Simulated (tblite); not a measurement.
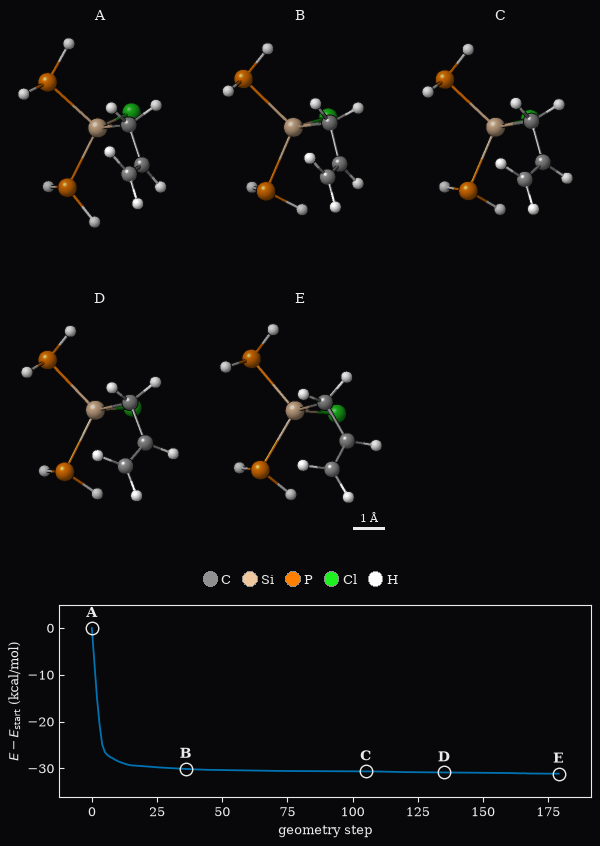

Frames of a relaxation of C3H9ClP2Si, marked on the history of the run. A ball-and-stick model, seen from a free direction.

Level of theory: tblite, GFN2-xTB geometry optimisation, gas phase. 

Describe the path.

The atom that moves furthest after the best rigid fit is an H atom (1.12 Å). By element the largest moves are H 1.12 Å, P 0.76 Å, Cl 0.68 Å, C 0.58 Å, Si 0.16 Å. Some distances before and after: H–P 1.469 → 1.385 Å, P–Si 2.203 → 2.268 Å, C–Si 1.868 → 1.933 Å, H–P 1.430 → 1.384 Å. Among the angles between lasting bonds that change: Si–P–H 114.5° → 94.4°, H–P–H 108.1° → 92.5°, Si–P–H 107.7° → 93.2°. Among other motions, groups turn about C–Si by about 30°, C–C by about 25°. The energy falls by 31.1 kcal/mol in 179 geometry steps. From step 0 to 36: an H atom moves most (0.50 Å), energy −30.1 kcal/mol. From step 36 to 105: an H atom moves most (0.45 Å), energy −0.54 kcal/mol. From step 105 to 135: an H atom moves most (0.39 Å), energy −0.23 kcal/mol. From step 135 to 179: H atoms move most (0.41 Å), energy −0.26 kcal/mol.

```json
{"step": "0", "E − E(0), kcal/mol": "0.00"}
{"step": "1", "E − E(0), kcal/mol": "-7.46"}
{"step": "2", "E − E(0), kcal/mol": "-15.11"}
{"step": "3", "E − E(0), kcal/mol": "-20.79"}
{"step": "4", "E − E(0), kcal/mol": "-24.95"}
{"step": "5", "E − E(0), kcal/mol": "-26.52"}
{"step": "6", "E − E(0), kcal/mol": "-27.15"}
{"step": "7", "E − E(0), kcal/mol": "-27.54"}
{"step": "8", "E − E(0), kcal/mol": "-27.82"}
{"step": "9", "E − E(0), kcal/mol": "-28.17"}
{"step": "10", "E − E(0), kcal/mol": "-28.45"}
{"step": "19", "E − E(0), kcal/mol": "-29.49"}
{"step": "28", "E − E(0), kcal/mol": "-29.85"}
{"step": "37", "E − E(0), kcal/mol": "-30.13"}
{"step": "46", "E − E(0), kcal/mol": "-30.31"}
{"step": "54", "E − E(0), kcal/mol": "-30.40"}
{"step": "63", "E − E(0), kcal/mol": "-30.46"}
{"step": "72", "E − E(0), kcal/mol": "-30.54"}
{"step": "81", "E − E(0), kcal/mol": "-30.56"}
{"step": "90", "E − E(0), kcal/mol": "-30.59"}
{"step": "99", "E − E(0), kcal/mol": "-30.61"}
{"step": "108", "E − E(0), kcal/mol": "-30.66"}
{"step": "117", "E − E(0), kcal/mol": "-30.76"}
{"step": "126", "E − E(0), kcal/mol": "-30.81"}
{"step": "135", "E − E(0), kcal/mol": "-30.86"}
{"step": "143", "E − E(0), kcal/mol": "-30.91"}
{"step": "152", "E − E(0), kcal/mol": "-30.93"}
{"step": "161", "E − E(0), kcal/mol": "-31.00"}
{"step": "170", "E − E(0), kcal/mol": "-31.10"}
{"step": "179", "E − E(0), kcal/mol": "-31.12"}
```

Time and hardware: the GFN2-xTB geometry optimisation behind this (16 atoms in its input) needed 3.1 s of wall time on one thread of AMD EPYC 7R43, with a peak memory of 0.18 GiB. The host was shared with other jobs.
